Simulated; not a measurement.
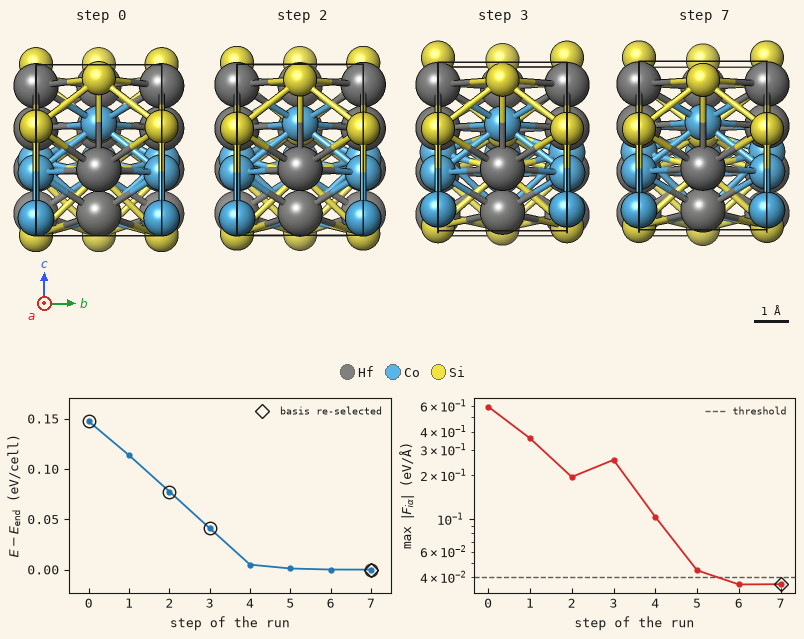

Frames of a relaxation of a crystal of HfCoSi (a generated structure, set up in Cm) (coarse preliminary run), marked on the history of the run. Style: ball-and-stick. Shown: the conventional cell (2 times the calculation's cell), along the a axis. Lengths and directions refer to the drawn axes.

Theory: DFT PBE, scalar-relativistic, plane waves, PAW. Settings: plane-wave cutoff 420 eV; k-point mesh 6 × 6 × 4; occupations gaussian; smearing width 0.1 eV; no spin polarisation; cell and atoms relaxed; force threshold 0.04 eV/Å; at most 70 steps.

Question: What happens along the run?

Answer: After 6 accepted moves (7 points after the start) the energy has fallen by 0.147 eV per cell of the calculation. Largest force component: 0.59 eV/Å at the start, 0.036 eV/Å at the end. The pressure goes from 0.65 to −0.09 GPa. At 1 point the geometry stayed and the basis and grid were re-selected for the new cell (energy shift of 0.1 meV per cell of the calculation at most each time). The atom that moves furthest relative to the cell is a Si atom (0.25 Å roughly along [−1 0 −3]). By element the largest moves are Si 0.25 Å, Co 0.21 Å, Hf 0.10 Å. The volume changes by −0.2 %, with a 19.570 → 19.458 Å (−0.6 %), b 3.738 → 3.806 Å (+1.8 %), c 5.092 → 5.015 Å (−1.5 %), β 92.7° → 91.7°. Some distances before and after: Co–Si 3.084 → 2.616 Å, Co–Si 2.747 → 2.449 Å, Co–Si 2.369 → 2.619 Å, Hf–Si 3.633 → 3.444 Å. The space group stays Cm (No. 8). From step 0 to 2: a Si atom moves most (0.07 Å), volume +0.4 %, energy −69.6 meV per cell of the calculation. From step 2 to 3: a Si atom moves most (0.20 Å), volume −0.6 %, energy −36.5 meV per cell of the calculation. From step 3 to 7: a Co atom moves most (0.09 Å), energy −41.1 meV per cell of the calculation.

| step | E − E(0), meV/atom | largest force component, eV/Å | pressure, GPa | volume, Å³/atom | note |
| --- | --- | --- | --- | --- | --- |
| 0 | 0.00 | 0.5936 | 0.65 | 15.500 |  |
| 1 | -2.80 | 0.3599 | -0.30 | 15.605 |  |
| 2 | -5.80 | 0.1952 | -0.18 | 15.566 |  |
| 3 | -8.84 | 0.2556 | -0.20 | 15.475 |  |
| 4 | -11.86 | 0.1038 | -0.01 | 15.470 |  |
| 5 | -12.18 | 0.0445 | 0.07 | 15.456 |  |
| 6 | -12.27 | 0.0356 | -0.09 | 15.469 |  |
| 7 | -12.27 | 0.0358 | -0.09 | 15.469 | same geometry, new basis |

The PBE cell relaxation behind this (12 atoms in its input) took 4 min (wall time) on 4 threads of Intel Xeon Platinum 8488C (Sapphire Rapids), with a peak memory of 1.3 GiB. Command: `dft run input.yaml --threads 4 --pin off --max-ram 8192MiB --backend cpu --events-out ev --progress --plain --runs-dir out`. The host was shared, so the time is rough. The program was a development build.
